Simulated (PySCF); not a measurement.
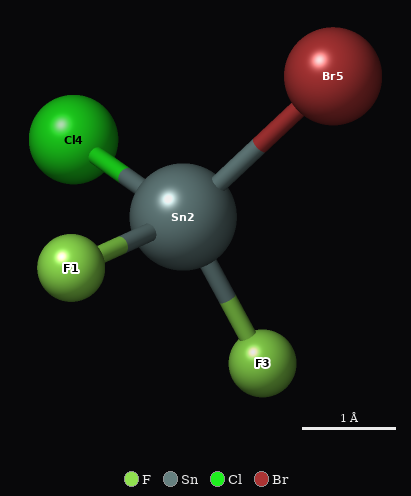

**Figure 1.** The structure as given in the input (ball-and-stick view, seen at a tilt; atoms are numbered from 1 in the order of the input). Sticks mark near contacts. Bond lengths as drawn: Br–Sn 2.42 Å, Cl–Sn 2.27 Å and F–Sn 1.89 Å.

# Property calculation of SnBrClF2

The run: property calculation of SnBrClF2, SMILES [F][Sn]([F])([Cl])[Br]. Method and program: B3LYP/def2-SVP, RKS, core potentials def2-svp (PySCF 2.14.0).

The geometry comes from this level: PBE0-D4/def2-TZVP.

Output:
```
converged SCF energy = -3447.96146434449
E(B3LYP) = -3447.961464344
**** MO energy ****
MO #1   energy= -482.831947420464  occ= 2
MO #2   energy= -101.536581327273  occ= 2
MO #3   energy= -62.5140825255197  occ= 2
MO #4   energy= -56.3459384816596  occ= 2
MO #5   energy= -56.3429668368471  occ= 2
MO #6   energy= -56.3429546039947  occ= 2
MO #7   energy= -24.6805888632861  occ= 2
MO #8   energy= -24.6805818806629  occ= 2
MO #9   energy= -9.49117259963192  occ= 2
MO #10  energy= -8.73210571545091  occ= 2
MO #11  energy= -7.2587185297302   occ= 2
MO #12  energy= -7.25076772484286  occ= 2
MO #13  energy= -7.25075257999676  occ= 2
MO #14  energy= -6.56417995840762  occ= 2
MO #15  energy= -6.55328127780095  occ= 2
MO #16  energy= -6.55324316639681  occ= 2
MO #17  energy= -5.19901744006089  occ= 2
MO #18  energy= -3.54228037062129  occ= 2
MO #19  energy= -3.54085957840133  occ= 2
MO #20  energy= -3.54019170434208  occ= 2
MO #21  energy= -2.6787027579122   occ= 2
MO #22  energy= -2.67559207316448  occ= 2
MO #23  energy= -2.67556333939202  occ= 2
MO #24  energy= -2.66698266232641  occ= 2
MO #25  energy= -2.66698234670635  occ= 2
MO #26  energy= -1.188815438804    occ= 2
MO #27  energy= -1.17525901823556  occ= 2
MO #28  energy= -1.13015026188799  occ= 2
MO #29  energy= -1.12332598299805  occ= 2
MO #30  energy= -1.12267742200712  occ= 2
MO #31  energy= -1.09877314258445  occ= 2
MO #32  energy= -1.06961140429981  occ= 2
MO #33  energy= -0.846680839790269 occ= 2
MO #34  energy= -0.809246028730209 occ= 2
MO #35  energy= -0.555963257350115 occ= 2
MO #36  energy= -0.456721535190063 occ= 2
MO #37  energy= -0.448614075908594 occ= 2
MO #38  energy= -0.444697826015711 occ= 2
MO #39  energy= -0.412891865748777 occ= 2
MO #40  energy= -0.409176514073669 occ= 2
MO #41  energy= -0.408137443731195 occ= 2
MO #42  energy= -0.388581839898507 occ= 2
MO #43  energy= -0.359527240894701 occ= 2
MO #44  energy= -0.359492845048686 occ= 2
MO #45  energy= -0.33981646357445  occ= 2
MO #46  energy= -0.338161239748136 occ= 2
MO #47  energy= -0.126335006661449 occ= 0
MO #48  energy= -0.0059323128538575 occ= 0
MO #49  energy= 0.00542017960026814 occ= 0
MO #50  energy= 0.0243519963421994 occ= 0
MO #51  energy= 0.110379465534272  occ= 0
MO #52  energy= 0.168253947388482  occ= 0
MO #53  energy= 0.218388082648646  occ= 0
MO #54  energy= 0.228074792232126  occ= 0
MO #55  energy= 0.29133976239624   occ= 0
MO #56  energy= 0.316831006191963  occ= 0
MO #57  energy= 0.35060076553409   occ= 0
MO #58  energy= 0.407154374952237  occ= 0
MO #59  energy= 0.441206493694942  occ= 0
MO #60  energy= 0.444996532373708  occ= 0
MO #61  energy= 0.513877067249738  occ= 0
MO #62  energy= 0.531776371206625  occ= 0
MO #63  energy= 0.546883955724589  occ= 0
MO #64  energy= 0.569034178424005  occ= 0
MO #65  energy= 0.589900549595096  occ= 0
MO #66  energy= 0.636276214891001  occ= 0
MO #67  energy= 0.668986630621681  occ= 0
MO #68  energy= 0.671080625628544  occ= 0
MO #69  energy= 0.754644384964992  occ= 0
MO #70  energy= 0.768239003976218  occ= 0
MO #71  energy= 0.779574433336472  occ= 0
MO #72  energy= 0.796562727322441  occ= 0
MO #73  energy= 0.844214899741025  occ= 0
MO #74  energy= 0.921509475352204  occ= 0
MO #75  energy= 0.941764068896539  occ= 0
MO #76  energy= 0.989506951312392  occ= 0
MO #77  energy= 1.16372060690205   occ= 0
MO #78  energy= 1.18261460450664   occ= 0
MO #79  energy= 1.22900502378569   occ= 0
MO #80  energy= 1.2446656543355    occ= 0
MO #81  energy= 1.25746621404431   occ= 0
MO #82  energy= 1.3311722038369    occ= 0
MO #83  energy= 1.36159172548648   occ= 0
MO #84  energy= 1.65808710594502   occ= 0
MO #85  energy= 1.6867119141017    occ= 0
MO #86  energy= 3.04297065249487   occ= 0
MO #87  energy= 3.06487169248654   occ= 0
MO #88  energy= 3.0660155824006    occ= 0
MO #89  energy= 3.07074462687977   occ= 0
MO #90  energy= 3.0756443706725    occ= 0
MO #91  energy= 3.09780429828023   occ= 0
MO #92  energy= 3.09930079580038   occ= 0
MO #93  energy= 3.13263057161618   occ= 0
MO #94  energy= 3.19091718767255   occ= 0
MO #95  energy= 3.19736127298972   occ= 0
MO #96  energy= 3.37188075642067   occ= 0
MO #97  energy= 3.37590665062727   occ= 0
MO #98  energy= 3.42203956136393   occ= 0
MO #99  energy= 3.4268943650646    occ= 0
MO #100 energy= 3.57816106340467   occ= 0
MO #101 energy= 15.1492966318649   occ= 0
MO #102 energy= 15.1904407702165   occ= 0
MO #103 energy= 15.2775398504083   occ= 0
MO #104 energy= 51.7208148131618   occ= 0
 ** Mulliken atomic charges  **
charge of    0F =     -0.74926
charge of    1Sn =      2.65456
charge of    2F =     -0.73386
charge of    3Cl =     -0.60066
charge of    4Br =     -0.57077
Dipole moment(X, Y, Z, Debye): -0.78387,  1.35991, -0.91471
Traceless quadrupole moment (Debye*A):
```

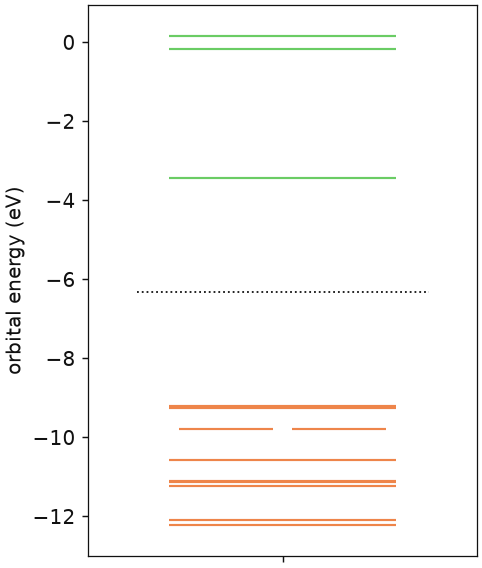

**Figure 2.** Orbital energies near the frontier; the dotted line parts filled from empty levels, and levels within 0.02 eV of each other stand side by side. Highest filled −9.20 eV, lowest empty −3.44 eV, 5.76 eV apart.

This output came from the following input.

The input (input.py):
```python
from pyscf import gto, dft

mol = gto.M(
    atom='''
F       -0.065500      -0.337000       1.880400
Sn       0.030000      -0.051300       0.015600
F        1.519600      -1.062500      -0.556200
Cl      -1.841900      -0.915100      -0.945000
Br       0.407600       2.292200      -0.436400
''',
    ecp={'Sn': 'def2-svp'},
    max_memory=1860,
    verbose=3,
    spin=0,
    basis='def2-svp',
)

mf = dft.RKS(mol, xc='b3lyp')
mf.grids.level = 6
mf.conv_tol = 1e-10
mf.kernel()
if not mf.converged:
    mf = mf.newton().run(mf.mo_coeff, mf.mo_occ)

e_final = mf.e_tot
print('E(%s) = %.9f' % ('B3LYP', e_final))
mf.analyze()
quad = mf.quad_moment()
```

Command:
```bash
OMP_NUM_THREADS=1 python input.py
```

Results in brief:

```csv
quantity,value
outcome,converged
total energy,−3447.961464 hartree
basis functions,104
HOMO,−9.20 eV
LUMO,−3.44 eV
dipole moment,1.82 D
hardware,"1 thread of Arm Neoverse V1, 24 GiB of memory available, shared host"
wall time,58 s
peak memory,0.58 GiB
```
